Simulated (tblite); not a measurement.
## Geometry relaxation, with input and output: C8H11BSi (part 1 of 4)

The run: geometry relaxation of C8H11BSi. Method and program: GFN2-xTB geometry optimisation, gas phase (tblite 0.8.0).

It belongs to a series of runs on one base structure; here: SiH2 inserted into a C-C bond.

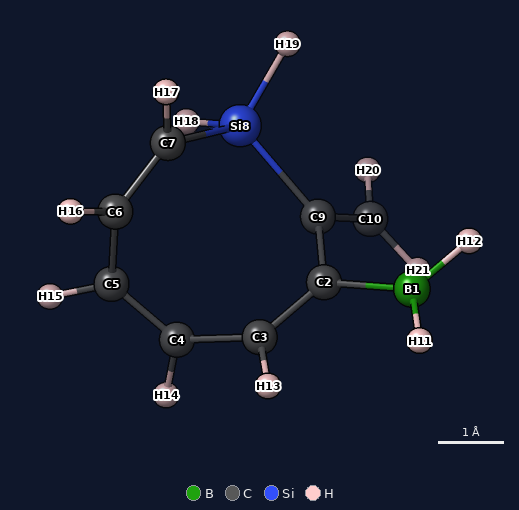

*The input geometry (ball-and-stick view, seen at a tilt; atoms are numbered from 1 in the order of the input).*

Bond lengths as drawn: B–C 1.59 Å, B–H 1.18 Å, C–C 1.33 to 1.49 Å, C–H 1.07 to 1.09 Å, C–Si 1.85 Å and H–Si 1.47 Å.

**Summary**

- outcome: converged
- total energy: −695.7651 eV
- hardware: 1 CPU thread, shared host
- wall time: 1.9 s
- peak memory: 0.18 GiB

**The input**
```
{"job": {"kind": "relax", "xc": "GFN2-xTB", "basis": "xTB"}, "charge": 0, "multiplicity": 1}
B      2.602400    -0.709400     0.614500
C      1.213800    -0.405700    -0.098800
C      0.504800    -1.436400    -0.572600
C     -0.765700    -1.250100    -1.330600
C     -1.948600    -1.046000    -0.724200
C     -2.122200    -0.896900     0.723500
C     -1.632700     0.134800     1.426800
Si    -0.730600     1.573800     0.685700
C      0.783800     0.992800    -0.210500
C      1.497100     1.875500    -0.901200
H      2.984900    -1.816900     0.727400
H      3.238200     0.177900     1.051300
H      0.878000    -2.442100    -0.504700
H     -0.744000    -1.452800    -2.389400
H     -2.845200    -1.074000    -1.338100
H     -2.730900    -1.627900     1.249300
H     -1.817400     0.171400     2.499400
H     -1.627700     2.243500    -0.271300
H     -0.351700     2.512300     1.749700
H      1.204200     2.915700    -0.970600
H      2.400500     1.577100    -1.416100
```

The first line tells a small driver script what to run in tblite; the rest is the geometry in Å.

Command:
```bash
OMP_NUM_THREADS=1 python <driver script> task.json out
```

**The program's output**
```
step      E/eV     max force
  0    -695.58754    1.769
  1    -695.66280    0.710
  2    -695.68433    0.378
  3    -695.69761    0.275
  4    -695.70803    0.173
  5    -695.71212    0.148
  6    -695.71644    0.133
  7    -695.71912    0.106
  8    -695.72141    0.118
  9    -695.72305    0.104
 10    -695.72417    0.089
 11    -695.72490    0.078
 12    -695.72555    0.062
 13    -695.72627    0.056
 14    -695.72689    0.072
 15    -695.72740    0.073
 16    -695.72779    0.050
 17    -695.72814    0.060
 18    -695.72849    0.055
 19    -695.72882    0.050
 20    -695.72910    0.037
 21    -695.72932    0.034
 22    -695.72949    0.032
 23    -695.72964    0.030
 24    -695.72980    0.024
 25    -695.72992    0.024
 26    -695.72999    0.017
 27    -695.73004    0.018
 28    -695.73010    0.017
 29    -695.73014    0.014
 30    -695.73017    0.013
 31    -695.73020    0.012
 32    -695.73022    0.012
 33    -695.73026    0.014
 34    -695.73030    0.014
 35    -695.73034    0.011
 36    -695.73036    0.011
 37    -695.73039    0.013
 38    -695.73043    0.014
 39    -695.73046    0.013
 40    -695.73049    0.014
 41    -695.73052    0.014
 42    -695.73056    0.016
 43    -695.73061    0.020
 44    -695.73068    0.021
 45    -695.73076    0.023
 46    -695.73085    0.026
 47    -695.73099    0.030
 48    -695.73116    0.034
 49    -695.73134    0.029
 50    -695.73150    0.023
 51    -695.73163    0.025
 52    -695.73173    0.022
 53    -695.73182    0.022
 54    -695.73190    0.020
 55    -695.73197    0.019
 56    -695.73202    0.019
 57    -695.73208    0.020
 58    -695.73217    0.023
 59    -695.73229    0.028
 60    -695.73245    0.034
 61    -695.73262    0.033
 62    -695.73280    0.027
 63    -695.73296    0.026
 64    -695.73310    0.032
 65    -695.73324    0.033
 66    -695.73338    0.032
 67    -695.73358    0.030
 68    -695.73382    0.050
 69    -695.73417    0.052
 70    -695.73458    0.038
 71    -695.73515    0.061
 72    -695.73536    0.053
 73    -695.73577    0.041
 74    -695.73645    0.052
 75    -695.73673    0.058
 76    -695.73716    0.051
 77    -695.73812    0.070
 78    -695.73859    0.068
 79    -695.73929    0.054
 80    -695.74052    0.092
 81    -695.74127    0.071
 82    -695.74318    0.097
 83    -695.74638    0.191
 84    -695.75003    0.135
 85    -695.75291    0.109
 86    -695.75515    0.102
 87    -695.75629    0.059
 88    -695.75729    0.055
 89    -695.75788    0.054
 90    -695.75853    0.049
 91    -695.75906    0.065
 92    -695.75971    0.055
 93    -695.76059    0.081
 94    -695.76116    0.069
 95    -695.76175    0.048
 96    -695.76234    0.066
 97    -695.76293    0.044
 98    -695.76341    0.046
 99    -695.76385    0.040
100    -695.76417    0.049
101    -695.76436    0.033
102    -695.76450    0.028
103    -695.76462    0.021
104    -695.76471    0.020
105    -695.76477    0.018
106    -695.76481    0.013
107    -695.76484    0.014
108    -695.76488    0.014
109    -695.76493    0.014
110    -695.76497    0.017
111    -695.76500    0.015
112    -695.76503    0.012
113    -695.76506    0.010
```

**Trajectory as extended XYZ (Å, eV, eV/Å), 39 of the 114 frames kept, from step=0 to step=113**
```
21
Properties=species:S:1:pos:R:3:forces:R:3 step=0 energy=-695.58754
B     2.6024   -0.7094    0.6145   -0.6390   0.2240  -0.2010
C     1.2138   -0.4057   -0.0988    1.5410  -0.3220   0.8070
C     0.5048   -1.4364   -0.5726   -0.9550   0.6220  -0.8610
C    -0.7657   -1.2501   -1.3306   -0.3870  -0.4140   1.1320
C    -1.9486   -1.0460   -0.7242    0.6000  -0.3340  -0.3410
C    -2.1222   -0.8969    0.7235    0.1110   0.6860   0.3760
C    -1.6327    0.1348    1.4268   -0.3910  -0.7490   0.1360
Si   -0.7306    1.5738    0.6857   -0.4810   0.5340   0.0850
C     0.7838    0.9928   -0.2105    0.4000  -0.0140  -0.4090
C     1.4971    1.8755   -0.9012    0.1950   0.0130  -0.0860
H     2.9849   -1.8169    0.7274   -0.1080   0.1830  -0.0670
H     3.2382    0.1779    1.0513   -0.0730  -0.1260  -0.0830
H     0.8780   -2.4421   -0.5047    0.0250  -0.1940  -0.0060
H    -0.7440   -1.4528   -2.3894    0.1350   0.0700  -0.1270
H    -2.8452   -1.0740   -1.3381   -0.0120   0.1010   0.1940
H    -2.7309   -1.6279    1.2493    0.0080  -0.1480  -0.2940
H    -1.8174    0.1714    2.4994   -0.0480  -0.1320  -0.2140
H    -1.6277    2.2435   -0.2713    0.0130   0.0600   0.0080
H    -0.3517    2.5123    1.7497   -0.0030   0.0190   0.0320
H     1.2042    2.9157   -0.9706    0.0950  -0.2140  -0.0270
H     2.4005    1.5771   -1.4161   -0.0230   0.1350  -0.0550
21
Properties=species:S:1:pos:R:3:forces:R:3 step=3 energy=-695.69761
B     2.5904   -0.7058    0.6141    0.1050  -0.0360   0.1020
C     1.2479   -0.4186   -0.0835   -0.0430   0.2620  -0.0710
C     0.4977   -1.4149   -0.5900    0.0270  -0.1310  -0.0750
C    -0.7727   -1.2708   -1.3108   -0.0600  -0.0580   0.1740
C    -1.9465   -1.0554   -0.7205    0.0610  -0.0780   0.0280
C    -2.1274   -0.8873    0.7261   -0.0350   0.0900   0.0840
C    -1.6377    0.1257    1.4344   -0.0350  -0.0230  -0.0490
Si   -0.7447    1.5864    0.6875    0.1030  -0.0440  -0.0660
C     0.7970    0.9877   -0.2184    0.0290   0.0230   0.0850
C     1.5065    1.8747   -0.9056    0.0520  -0.1110   0.0040
H     2.9784   -1.8065    0.7237   -0.0500   0.0170  -0.0330
H     3.2334    0.1718    1.0468   -0.0260  -0.0020  -0.0190
H     0.8715   -2.4366   -0.5084   -0.1010   0.1440  -0.0800
H    -0.7375   -1.4483   -2.3826    0.0650   0.0160   0.0930
H    -2.8443   -1.0693   -1.3278   -0.0660   0.0280   0.1060
H    -2.7296   -1.6352    1.2329   -0.0390  -0.1510  -0.1740
H    -1.8223    0.1635    2.4968   -0.1000  -0.1220   0.0940
H    -1.6299    2.2488   -0.2733   -0.0650   0.1060  -0.0550
H    -0.3519    2.5147    1.7529   -0.0170   0.0390   0.0430
H     1.2080    2.9082   -0.9735    0.0340  -0.0500  -0.0670
H     2.4046    1.5838   -1.4214    0.1630   0.0790  -0.1250
21
Properties=species:S:1:pos:R:3:forces:R:3 step=6 energy=-695.71644
B     2.5913   -0.7058    0.6201   -0.0200   0.0160  -0.0530
C     1.2523   -0.4101   -0.0879    0.0240  -0.0090   0.0280
C     0.5030   -1.4075   -0.5949   -0.0600  -0.0140   0.0870
C    -0.7760   -1.2822   -1.2959    0.0260   0.1260  -0.0350
C    -1.9481   -1.0631   -0.7115   -0.0550   0.0690   0.0160
C    -2.1351   -0.8835    0.7307   -0.0020  -0.1000  -0.0120
C    -1.6420    0.1259    1.4387   -0.0460   0.0090   0.0500
Si   -0.7420    1.5876    0.6829   -0.0630   0.0110   0.0320
C     0.8052    0.9915   -0.2136    0.0550   0.0600  -0.0480
C     1.5188    1.8677   -0.9101    0.0700   0.0550  -0.0540
H     2.9721   -1.8057    0.7195   -0.0080  -0.0570   0.0010
H     3.2316    0.1725    1.0457    0.0310   0.0390   0.0450
H     0.8630   -2.4263   -0.5183    0.0850  -0.0600  -0.0310
H    -0.7291   -1.4459   -2.3677   -0.0060  -0.0430   0.0070
H    -2.8506   -1.0654   -1.3120   -0.0340  -0.0260   0.0450
H    -2.7337   -1.6535    1.2093   -0.0360  -0.0380  -0.0110
H    -1.8347    0.1480    2.5034   -0.0390  -0.0240  -0.0030
H    -1.6354    2.2612   -0.2778    0.0490   0.0070   0.0470
H    -0.3548    2.5184    1.7568   -0.0360  -0.0270  -0.0370
H     1.2138    2.8986   -0.9825    0.0370   0.0060  -0.0640
H     2.4215    1.5944   -1.4352    0.0260   0.0000  -0.0130
21
Properties=species:S:1:pos:R:3:forces:R:3 step=9 energy=-695.72305
B     2.5927   -0.7043    0.6179    0.0620  -0.0110   0.0140
C     1.2537   -0.4058   -0.0882    0.0250  -0.0190   0.0330
C     0.4995   -1.4063   -0.5859    0.0290   0.0310   0.0090
C    -0.7767   -1.2709   -1.2916   -0.0080  -0.0040  -0.0040
C    -1.9513   -1.0585   -0.7082   -0.0110   0.0220  -0.0070
C    -2.1374   -0.8903    0.7341   -0.0050   0.0160   0.0080
C    -1.6509    0.1237    1.4431   -0.0300  -0.0610  -0.0280
Si   -0.7446    1.5859    0.6832    0.0030  -0.0720   0.0060
C     0.8129    1.0005   -0.2159   -0.0180  -0.0650  -0.0200
C     1.5308    1.8699   -0.9172   -0.0050   0.0290  -0.0150
H     2.9682   -1.8115    0.7178   -0.0280   0.0710  -0.0050
H     3.2340    0.1763    1.0505   -0.0220  -0.0640  -0.0050
H     0.8693   -2.4274   -0.5264    0.0010   0.0820  -0.0050
H    -0.7265   -1.4501   -2.3609   -0.0130   0.0010   0.0050
H    -2.8588   -1.0671   -1.3005   -0.0090  -0.0140  -0.0010
H    -2.7403   -1.6664    1.1990   -0.0010   0.0100   0.0310
H    -1.8454    0.1385    2.5073   -0.0220   0.0150   0.0120
H    -1.6323    2.2678   -0.2745    0.0230  -0.0010   0.0220
H    -0.3607    2.5170    1.7546   -0.0200  -0.0080   0.0060
H     1.2213    2.8975   -0.9954    0.0410   0.0710  -0.0640
H     2.4336    1.5983   -1.4433    0.0080  -0.0280   0.0100
21
Properties=species:S:1:pos:R:3:forces:R:3 step=12 energy=-695.72555
B     2.5972   -0.7041    0.6173   -0.0360   0.0120  -0.0050
C     1.2575   -0.4049   -0.0851   -0.0060   0.0510  -0.0340
C     0.4995   -1.4020   -0.5827   -0.0020   0.0380  -0.0380
C    -0.7775   -1.2667   -1.2896    0.0070  -0.0170   0.0140
C    -1.9532   -1.0549   -0.7078   -0.0040  -0.0350   0.0020
C    -2.1403   -0.8938    0.7347   -0.0260   0.0090   0.0010
C    -1.6562    0.1191    1.4447    0.0150   0.0050   0.0130
Si   -0.7449    1.5781    0.6840    0.0350  -0.0120  -0.0060
C     0.8152    1.0005   -0.2200   -0.0110   0.0400   0.0130
C     1.5335    1.8723   -0.9206   -0.0110  -0.0030  -0.0120
H     2.9648   -1.8087    0.7169    0.0240  -0.0400   0.0040
H     3.2342    0.1724    1.0529    0.0400   0.0120   0.0250
H     0.8724   -2.4205   -0.5298   -0.0020   0.0150   0.0070
H    -0.7271   -1.4516   -2.3581   -0.0060   0.0170   0.0070
H    -2.8629   -1.0694   -1.2968    0.0060  -0.0070  -0.0210
H    -2.7431   -1.6701    1.1987   -0.0100   0.0000   0.0190
H    -1.8517    0.1367    2.5091   -0.0150   0.0060  -0.0030
H    -1.6282    2.2698   -0.2704    0.0110  -0.0140   0.0120
H    -0.3654    2.5146    1.7541   -0.0140  -0.0340   0.0020
H     1.2290    2.9033   -1.0074    0.0290  -0.0270  -0.0320
H     2.4382    1.5967   -1.4445   -0.0230  -0.0150   0.0310
21
Properties=species:S:1:pos:R:3:forces:R:3 step=15 energy=-695.72740
B     2.5976   -0.7029    0.6171    0.0080   0.0010   0.0080
C     1.2601   -0.3976   -0.0876    0.0140  -0.0010  -0.0190
C     0.5008   -1.3934   -0.5851    0.0000  -0.0110  -0.0010
C    -0.7786   -1.2655   -1.2867   -0.0120   0.0210  -0.0150
C    -1.9557   -1.0574   -0.7065   -0.0200  -0.0260   0.0260
C    -2.1464   -0.8951    0.7357    0.0030  -0.0120   0.0110
C    -1.6585    0.1153    1.4469    0.0060   0.0060  -0.0060
Si   -0.7417    1.5702    0.6845   -0.0510   0.0480   0.0220
C     0.8160    1.0056   -0.2218    0.0190   0.0330   0.0040
C     1.5342    1.8741   -0.9253    0.0190   0.0040  -0.0130
H     2.9648   -1.8101    0.7164   -0.0050   0.0070  -0.0070
H     3.2396    0.1694    1.0582    0.0100  -0.0050   0.0090
H     0.8744   -2.4110   -0.5315    0.0110  -0.0090   0.0040
H    -0.7287   -1.4500   -2.3549   -0.0060   0.0130  -0.0100
H    -2.8648   -1.0727   -1.2972    0.0200  -0.0180  -0.0140
H    -2.7470   -1.6725    1.2015   -0.0220   0.0140   0.0020
H    -1.8593    0.1363    2.5103    0.0000   0.0020  -0.0090
H    -1.6231    2.2689   -0.2654   -0.0060  -0.0170  -0.0070
H    -0.3712    2.5074    1.7548    0.0080  -0.0210   0.0310
H     1.2393    2.9056   -1.0227   -0.0190   0.0020  -0.0090
H     2.4396    1.5922   -1.4413    0.0240  -0.0320  -0.0070
21
Properties=species:S:1:pos:R:3:forces:R:3 step=18 energy=-695.72849
B     2.5986   -0.7017    0.6177    0.0110   0.0050  -0.0080
C     1.2630   -0.3925   -0.0915   -0.0040  -0.0040   0.0250
C     0.5016   -1.3885   -0.5869    0.0110   0.0070   0.0110
C    -0.7804   -1.2622   -1.2857    0.0060   0.0020   0.0150
C    -1.9586   -1.0627   -0.7033    0.0360   0.0010  -0.0220
C    -2.1499   -0.8972    0.7380    0.0040  -0.0120  -0.0060
C    -1.6595    0.1136    1.4473   -0.0130   0.0000  -0.0090
Si   -0.7443    1.5706    0.6869    0.0330  -0.0140  -0.0120
C     0.8180    1.0125   -0.2217   -0.0100  -0.0320   0.0060
C     1.5373    1.8759   -0.9300    0.0120   0.0030   0.0030
H     2.9641   -1.8103    0.7150   -0.0150   0.0200  -0.0090
H     3.2444    0.1668    1.0629   -0.0130  -0.0140  -0.0010
H     0.8769   -2.4062   -0.5322   -0.0040   0.0100  -0.0060
H    -0.7307   -1.4468   -2.3542   -0.0110   0.0190  -0.0030
H    -2.8639   -1.0776   -1.2991   -0.0080  -0.0270   0.0070
H    -2.7531   -1.6722    1.2039   -0.0220   0.0130   0.0110
H    -1.8641    0.1364    2.5100    0.0080   0.0040  -0.0020
H    -1.6219    2.2667   -0.2641   -0.0390   0.0110  -0.0310
H    -0.3736    2.5004    1.7607    0.0130   0.0090   0.0530
H     1.2435    2.9071   -1.0339   -0.0030   0.0040  -0.0090
H     2.4437    1.5850   -1.4403    0.0060  -0.0050  -0.0130
21
Properties=species:S:1:pos:R:3:forces:R:3 step=21 energy=-695.72932
B     2.6000   -0.7002    0.6170   -0.0080   0.0030  -0.0060
C     1.2648   -0.3895   -0.0911   -0.0120   0.0060   0.0220
C     0.5032   -1.3847   -0.5872   -0.0010   0.0030   0.0020
C    -0.7796   -1.2597   -1.2849    0.0130   0.0010  -0.0010
C    -1.9584   -1.0668   -0.7024    0.0000   0.0070   0.0020
C    -2.1516   -0.8998    0.7387   -0.0050   0.0070  -0.0090
C    -1.6611    0.1127    1.4460    0.0050   0.0110  -0.0070
Si   -0.7437    1.5714    0.6877    0.0070   0.0080  -0.0060
C     0.8195    1.0151   -0.2217   -0.0030   0.0020  -0.0040
C     1.5403    1.8763   -0.9322   -0.0030  -0.0100   0.0010
H     2.9621   -1.8084    0.7127    0.0020  -0.0190  -0.0080
H     3.2466    0.1637    1.0664    0.0010   0.0180   0.0060
H     0.8783   -2.4021   -0.5331    0.0020  -0.0030  -0.0060
H    -0.7334   -1.4414   -2.3542    0.0090   0.0150   0.0030
H    -2.8630   -1.0852   -1.2999   -0.0010  -0.0260   0.0190
H    -2.7603   -1.6695    1.2070   -0.0060   0.0110  -0.0050
H    -1.8659    0.1375    2.5090    0.0040   0.0040  -0.0110
H    -1.6257    2.2654   -0.2665    0.0060  -0.0080   0.0190
H    -0.3733    2.4955    1.7716   -0.0050  -0.0230  -0.0070
H     1.2456    2.9076   -1.0424    0.0180  -0.0290  -0.0030
H     2.4468    1.5791   -1.4410   -0.0210   0.0220  -0.0010
```

Hardware: one thread of Arm Neoverse N1. The machine was shared with other jobs.
